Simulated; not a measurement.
# Run report: C₁₈HF, nudged elastic band (part 3 of 3)

C₁₈HF (slab, 20 atoms in the cell); DFT PBE, scalar-relativistic, plane waves, PAW, no spin polarisation; cutoff 420 eV, 2×2×1 k-mesh, Gaussian smearing of 0.02 eV. It belongs to a series of runs on one base structure; here: band between the two ends.

Geometry of the input (Å; fractional positions):
```
7.3980  0.0000  0.0000
-3.6990  6.4069  0.0000
0.0000  0.0000  12.0000
C  -0.0385  -0.0191  0.0773
C  0.1841  0.0922  0.0772
C  -0.0373  0.3133  0.0781
C  0.1829  0.4234  0.0778
C  -0.0395  0.6454  0.0773
C  0.1850  0.7577  0.0773
C  0.2962  -0.0200  0.0772
C  0.5160  0.0899  0.0774
C  0.2941  0.3120  0.0774
C  0.5184  0.4243  0.0773
C  0.2950  0.6480  0.0774
C  0.5174  0.7589  0.0773
C  0.6271  -0.0213  0.0774
C  0.8514  0.0906  0.0776
C  0.6281  0.3143  0.0774
C  0.8505  0.4257  0.0775
C  0.6295  0.6467  0.0773
C  0.8493  0.7566  0.0772
F  1.0367  0.3379  0.3466
H  1.0344  0.3391  0.2684
```

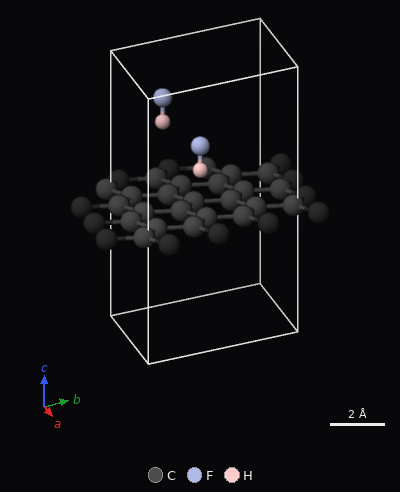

**Figure 1.** The starting structure (ball-and-stick view of the cell of the calculation, with the vacuum cut short, seen slightly off an axis; neighbours outside the cell are drawn fainter).

Output, continued
```
  k-point 3: bands = ["-22.0687", "-20.5474", "-20.4771", "-19.2773", "-19.2066", "-16.8540", "-16.8158", "-16.7392", "-16.7056", "-15.9717", "-14.9098", "-13.2460", "-13.1003", "-13.0694", "-13.0004", "-10.0382", "-9.8006", "-9.7099", "-9.6811", "-9.5895", "-9.4170", "-9.0229", "-8.4163", "-8.1667", "-8.0555", "-8.0249", "-7.4763", "-7.0360", "-6.9782", "-6.9132", "-5.9488", "-5.8314", "-5.5032", "-4.6557", "-4.4306", "-4.2744", "-4.0799", "-3.3519", "-3.0019", "-2.7056", "-1.1522", "0.4191", "0.8867", "0.9278", "1.0645", "2.8529", "3.0466", "3.5812", "4.2653", "4.3457", "4.6030", "4.8869", "4.9529", "5.1972", "5.2515", "5.6656", "5.9624", "6.1338", "6.3312", "6.4996"]
this run last wrote the band of iteration 25 to [file]
--- NEB band (7 images, 25 band iterations, 1384 SCF iterations) ---
  forward barrier  = 2.820261 eV
  backward barrier = 0.592605 eV
  lagrangian_above_aufbau_ev (what the smearing adds, to first order; not taken off the barriers): saddle image -0.000000 eV, end points -0.000000 and -0.000000 eV
  climbing image's point = of a kind that is not told: the force calls were inconclusive, a negative curvature could not be distinguished from the path's own, the only one lies far off the path, or fixed occupations may fill a level only in part (lowest curvatures found: -4.38 and 0.91 eV/Å²)
  energies are F+E_penalty+E_count in eV, relative to image 0
  image     s (Å)  Δ vs image 0  max|band force component| (eV/Å)
      0    0.0000      0.000000                                 —
      1    0.8301      0.001034                          1.657e-2
      2    1.6602      0.001401                          2.041e-2
      3    2.4905      0.020333                          1.195e-2
      4    3.3210      0.421436                          3.862e-3
  *   5    4.1515      2.820261                          1.966e-4
      6    5.0550      2.227657                                 —
  climbing-image geometry (image 5):
  cell:  # Å, volume = 568.7750 Å³
    - [7.398, 0.0, 0.0]
    - [-3.699, 6.406856, 0.0]
    - [0.0, 0.0, 12.0]
  atoms:
    - { symbol: C, position: [0.0029705178708335374, -0.00450469015194166, 0.07295445069744588] }
    - { symbol: C, position: [0.22446485803088462, 0.10635409235629181, 0.0800441817394576] }
    - { symbol: C, position: [-0.0026074189290618555, 0.3270549287938238, 0.09920930738448785] }
    - { symbol: C, position: [0.22688381261058724, 0.4418005218737561, 0.08681020266150687] }
    - { symbol: C, position: [0.002970493313268263, 0.6641924151263596, 0.0729544667698902] }
    - { symbol: C, position: [0.22446483267256173, 0.7748279514431734, 0.0800441847179251] }
    - { symbol: C, position: [0.336206164953655, -0.0035382918789755484, 0.08385154737286815] }
    - { symbol: C, position: [0.56125882755016, 0.10898804921607473, 0.08743069370530704] }
    - { symbol: C, position: [0.33650977841704977, 0.3313437068002571, 0.08011297262682644] }
    - { symbol: C, position: [0.5571390977762027, 0.44154893851745725, 0.0723811185133711] }
    - { symbol: C, position: [0.3365097250086676, 0.6618832500993268, 0.08011296813044899] }
    - { symbol: C, position: [0.5571390547220634, 0.772307336764521, 0.0723811058759961] }
    - { symbol: C, position: [0.6705137204042999, -0.005163484296779431, 0.07357224562636537] }
    - { symbol: C, position: [0.8882447452645519, 0.10216912840475452, 0.07337545841587247] }
    - { symbol: C, position: [0.6705137620725248, 0.3323944934473887, 0.07357227420828573] }
    - { symbol: C, position: [0.8882447770121595, 0.4427928924586405, 0.073375506292231] }
    - { symbol: C, position: [0.6687536515908126, 0.6627354061912798, 0.07014348487220362] }
    - { symbol: C, position: [0.8907895328485229, 0.7737533416941498, 0.07006352185565581] }
    - { symbol: F, position: [0.6705335928040522, 0.1636252210321334, 0.25656448963343825] }
    - { symbol: H, position: [0.9383871456728707, 0.2975519804416405, 0.19243455223374978] }
```

The last band as extended XYZ (Å, eV, eV/Å)
```
20
Lattice="7.3980 0.0000 0.0000 -3.6990 6.4069 0.0000 0.0000 0.0000 12.0000" Properties=species:S:1:pos:R:3:forces:R:3 image=0 energy=-5340.77184
C    -0.2144   -0.1222    0.9275   -0.0012   0.0040  -0.0018
C     1.0206    0.5909    0.9265   -0.0065  -0.0052   0.0000
C    -1.4349    2.0073    0.9371    0.0138   0.0070  -0.0027
C    -0.2128    2.7128    0.9334   -0.0067  -0.0018   0.0033
C    -2.6794    4.1353    0.9274    0.0080  -0.0022  -0.0007
C    -1.4338    4.8542    0.9270   -0.0146  -0.0065   0.0003
C     2.2652   -0.1279    0.9269    0.0065   0.0071  -0.0008
C     3.4845    0.5761    0.9285   -0.0126  -0.0035   0.0000
C     1.0217    1.9987    0.9282    0.0053   0.0070   0.0019
C     2.2655    2.7184    0.9273   -0.0051  -0.0031   0.0009
C    -0.2143    4.1514    0.9287    0.0083  -0.0047   0.0022
C     1.0205    4.8625    0.9280    0.0000   0.0002   0.0004
C     4.7184   -0.1368    0.9291    0.0098  -0.0057  -0.0007
C     5.9637    0.5804    0.9314    0.0042  -0.0130  -0.0034
C     3.4839    2.0138    0.9284   -0.0048   0.0032   0.0004
C     4.7170    2.7276    0.9305   -0.0023   0.0131   0.0000
C     2.2653    4.1433    0.9276   -0.0007   0.0024   0.0005
C     3.4843    4.8472    0.9268   -0.0020   0.0012   0.0002
F     6.4195    2.1652    4.1588   -0.0005  -0.0001  -0.0204
H     6.3982    2.1723    3.2208    0.0011   0.0008   0.0208
20
Lattice="7.3980 0.0000 0.0000 -3.6990 6.4069 0.0000 0.0000 0.0000 12.0000" Properties=species:S:1:pos:R:3:forces:R:3 image=1 energy=-5340.77080
C    -0.1525   -0.0702    0.9098    0.0034   0.0142  -0.0007
C     1.0660    0.6347    0.9072   -0.0073   0.0021  -0.0002
C    -1.3987    2.0586    0.9174    0.0119  -0.0081   0.0013
C    -0.1519    2.7778    0.9096    0.0024  -0.0145   0.0006
C    -2.6335    4.2086    0.9096   -0.0147   0.0009  -0.0001
C    -1.3988    4.9212    0.9088    0.0096   0.0114   0.0002
C     2.3002   -0.0779    0.9075    0.0060  -0.0061   0.0003
C     3.5449    0.6406    0.9081    0.0034  -0.0115   0.0000
C     1.0663    2.0725    0.9069   -0.0086  -0.0064   0.0005
C     2.3002    2.7856    0.9072    0.0100   0.0075   0.0001
C    -0.1536    4.2029    0.9086    0.0086   0.0136   0.0002
C     1.0658    4.9057    0.9088   -0.0147   0.0049  -0.0003
C     4.7635   -0.0644    0.9107   -0.0098  -0.0038  -0.0006
C     5.9994    0.6477    0.9151    0.0060   0.0081  -0.0010
C     3.5449    2.0668    0.9084   -0.0011   0.0116   0.0003
C     4.7630    2.7719    0.9121   -0.0162  -0.0022   0.0001
C     2.3000    4.1933    0.9088    0.0117  -0.0089  -0.0001
C     3.5449    4.9115    0.9092    0.0072  -0.0104  -0.0001
F     6.2084    1.6928    4.1407   -0.0036  -0.0015   0.0016
H     6.1017    1.6885    3.2090   -0.0042  -0.0011  -0.0020
20
Lattice="7.3980 0.0000 0.0000 -3.6990 6.4069 0.0000 0.0000 0.0000 12.0000" Properties=species:S:1:pos:R:3:forces:R:3 image=2 energy=-5340.77044
C    -0.0827   -0.0370    0.8937    0.0065   0.0133  -0.0014
C     1.1364    0.6683    0.8908   -0.0132  -0.0065  -0.0003
C    -1.3302    2.0931    0.8988    0.0199   0.0071  -0.0024
C    -0.0824    2.8123    0.8939   -0.0032  -0.0051   0.0008
C    -2.5635    4.2430    0.8909    0.0139   0.0031   0.0003
C    -1.3298    4.9550    0.8909   -0.0169  -0.0092   0.0002
C     2.3693   -0.0438    0.8892   -0.0097  -0.0002   0.0002
C     3.6145    0.6753    0.8879   -0.0107   0.0038  -0.0004
C     1.1364    2.1069    0.8908   -0.0119   0.0071   0.0003
C     2.3692    2.8192    0.8892   -0.0050   0.0076  -0.0005
C    -0.0840    4.2363    0.8914    0.0003  -0.0153   0.0000
C     1.1357    4.9395    0.8908    0.0116  -0.0103  -0.0006
C     4.8331   -0.0299    0.8911    0.0046  -0.0095  -0.0009
C     6.0678    0.6819    0.8978    0.0181  -0.0024   0.0021
C     3.6145    2.1000    0.8880   -0.0136  -0.0010   0.0000
C     4.8329    2.8052    0.8915    0.0087   0.0181   0.0011
C     2.3691    4.2275    0.8909   -0.0138  -0.0051  -0.0003
C     3.6148    4.9461    0.8914    0.0051   0.0042  -0.0004
F     5.6093    1.4260    4.1087    0.0063   0.0009  -0.0028
H     5.7914    1.4415    3.1890    0.0032  -0.0006   0.0049
20
Lattice="7.3980 0.0000 0.0000 -3.6990 6.4069 0.0000 0.0000 0.0000 12.0000" Properties=species:S:1:pos:R:3:forces:R:3 image=3 energy=-5340.75150
C    -0.0112   -0.0481    0.8901    0.0021  -0.0002  -0.0024
C     1.2143    0.6599    0.8912   -0.0088   0.0095  -0.0080
C    -1.2601    2.0888    0.8968    0.0085  -0.0036  -0.0121
C    -0.0105    2.8101    0.8971   -0.0042  -0.0008  -0.0106
C    -2.4852    4.2381    0.8900   -0.0034  -0.0011  -0.0021
C    -1.2603    4.9446    0.8910    0.0045  -0.0024  -0.0073
C     2.4385   -0.0472    0.8877    0.0049  -0.0025  -0.0097
C     3.6860    0.6731    0.8786   -0.0063  -0.0063  -0.0073
C     1.2144    2.1014    0.8923   -0.0041  -0.0099  -0.0083
C     2.4384    2.8090    0.8863    0.0029  -0.0008  -0.0032
C    -0.0119    4.2241    0.8921   -0.0023   0.0036  -0.0077
C     1.2141    4.9309    0.8863   -0.0073   0.0036  -0.0036
C     4.9118   -0.0355    0.8798   -0.0024  -0.0097  -0.0046
C     6.1377    0.6708    0.8878    0.0037   0.0024  -0.0043
C     3.6852    2.0877    0.8797   -0.0045   0.0066  -0.0037
C     4.9109    2.7969    0.8877   -0.0046   0.0041  -0.0043
C     2.4386    4.2241    0.8870    0.0048   0.0021  -0.0012
C     3.6866    4.9447    0.8877   -0.0104  -0.0097   0.0016
F     5.0091    1.4296    3.8965    0.0235   0.0135   0.0698
H     5.4170    1.6611    3.0842    0.0034   0.0018   0.0289
20
Lattice="7.3980 0.0000 0.0000 -3.6990 6.4069 0.0000 0.0000 0.0000 12.0000" Properties=species:S:1:pos:R:3:forces:R:3 image=4 energy=-5340.35040
C     0.0079   -0.0270    0.9112   -0.0304   0.0176   0.0386
C     1.2474    0.6897    0.9540   -0.0046   0.0313  -0.0589
C    -1.2164    2.1076    0.9767    0.0648   0.0373  -0.5361
C     0.0078    2.8144    0.9884   -0.0453  -0.0260  -0.1668
C    -2.4529    4.2353    0.9112    0.0001  -0.0354   0.0386
C    -1.2125    4.9503    0.9540    0.0249  -0.0194  -0.0589
C     2.4869   -0.0255    0.9551    0.0085   0.0048  -0.1620
C     3.7044    0.6775    0.9163   -0.0644  -0.0371  -0.3499
C     1.2460    2.0981    0.9580    0.0009  -0.0473  -0.0513
C     2.4849    2.8150    0.9022    0.0292  -0.0205   0.0340
C     0.0065    4.2450    0.9580   -0.0404   0.0243  -0.0513
C     1.2468    4.9594    0.9022   -0.0033   0.0356   0.0340
C     4.9442   -0.0427    0.8815   -0.0437  -0.0108  -0.0465
C     6.1856    0.6717    0.8998    0.0214   0.0548   0.0007
C     3.7006    2.1112    0.8815   -0.0310  -0.0325  -0.0464
C     4.9401    2.8291    0.8998    0.0580  -0.0088   0.0007
C     2.4854    4.2449    0.8859    0.0114   0.0065   0.0581
C     3.7047    4.9489    0.8855   -0.0141  -0.0080   0.0595
F     4.7454    1.2785    3.2590    0.9400   0.5427   0.3751
H     5.4422    1.6808    2.7134   -0.8821  -0.5093   0.8885
20
Lattice="7.3980 0.0000 0.0000 -3.6990 6.4069 0.0000 0.0000 0.0000 12.0000" Properties=species:S:1:pos:R:3:forces:R:3 image=5 energy=-5337.95158
C     0.0386   -0.0289    0.8755    0.0001  -0.0001   0.0000
C     1.2672    0.6814    0.9605    0.0000   0.0000   0.0000
C    -1.2291    2.0954    1.1905   -0.0001  -0.0001   0.0001
C     0.0443    2.8306    1.0417    0.0000   0.0000   0.0000
C    -2.4349    4.2554    0.8755    0.0000   0.0001   0.0000
C    -1.2055    4.9642    0.9605    0.0000   0.0000   0.0000
C     2.5003   -0.0227    1.0062    0.0001   0.0001   0.0000
C     3.7490    0.6983    1.0492   -0.0001   0.0000  -0.0002
C     1.2639    2.1229    0.9614    0.0001   0.0000   0.0000
C     2.4884    2.8289    0.8686   -0.0001  -0.0001   0.0000
C     0.0412    4.2406    0.9614    0.0001   0.0001   0.0000
C     1.2650    4.9481    0.8686   -0.0001   0.0000   0.0000
C     4.9796   -0.0331    0.8829   -0.0001   0.0000   0.0000
C     6.1933    0.6546    0.8805   -0.0001   0.0000   0.0001
C     3.7309    2.1296    0.8829    0.0000  -0.0001   0.0000
C     4.9333    2.8369    0.8805    0.0000  -0.0001   0.0001
C     2.4960    4.2461    0.8417    0.0000   0.0000   0.0000
C     3.7279    4.9573    0.8408    0.0000   0.0000   0.0000
F     4.3554    1.0483    3.0788    0.0001   0.0001   0.0001
H     5.8415    1.9064    2.3092    0.0000   0.0000  -0.0002
20
Lattice="7.3980 0.0000 0.0000 -3.6990 6.4069 0.0000 0.0000 0.0000 12.0000" Properties=species:S:1:pos:R:3:forces:R:3 image=6 energy=-5338.54418
C     0.0626   -0.0180    0.8324    0.0250  -0.0032  -0.0143
C     1.2902    0.6851    0.9042   -0.0070  -0.0007   0.0067
C    -1.1728    2.1231    1.2681    0.0211   0.0019   0.0111
C     0.0949    2.8559    0.9559   -0.0110  -0.0159   0.0012
C    -2.4098    4.2641    0.8337    0.0071   0.0201   0.0026
C    -1.1872    4.9762    0.9041   -0.0071  -0.0077   0.0031
C     2.4998   -0.0270    0.9691    0.0153  -0.0008  -0.0004
C     3.7639    0.7016    1.2879   -0.0022   0.0051  -0.0054
C     1.2989    2.1407    0.8943    0.0198   0.0003  -0.0029
C     2.5239    2.8405    0.8229   -0.0129  -0.0067  -0.0043
C     0.0777    4.2560    0.8934    0.0063   0.0165  -0.0055
C     1.2963    4.9665    0.8194   -0.0100  -0.0051   0.0004
C     5.0193   -0.0155    0.9209   -0.0198  -0.0130   0.0024
C     6.2132    0.6683    0.9274   -0.0081   0.0111   0.0073
C     3.7693    2.1485    0.9273    0.0018   0.0083  -0.0163
C     4.9589    2.8406    0.9331   -0.0167  -0.0048  -0.0056
C     2.5259    4.2591    0.7787   -0.0006  -0.0066   0.0106
C     3.7571    4.9700    0.7856    0.0105  -0.0048   0.0000
F     3.7923    0.7126    2.7950   -0.0050  -0.0017   0.0161
H     6.2135    2.1100    2.3866   -0.0063   0.0077  -0.0066
```

Results in brief

```tsv
quantity	value
outcome	converged
highest image above the start	2.820 eV
highest image above the end	0.593 eV
electrons treated	80
wall time	11 min
peak memory	1.1 GiB
```

The k-point mesh may be coarse for a cell of this size, so the results may not be converged.

Hardware: one thread of Intel Xeon 6975P-C (Granite Rapids). The host was shared, and the program was a development build.
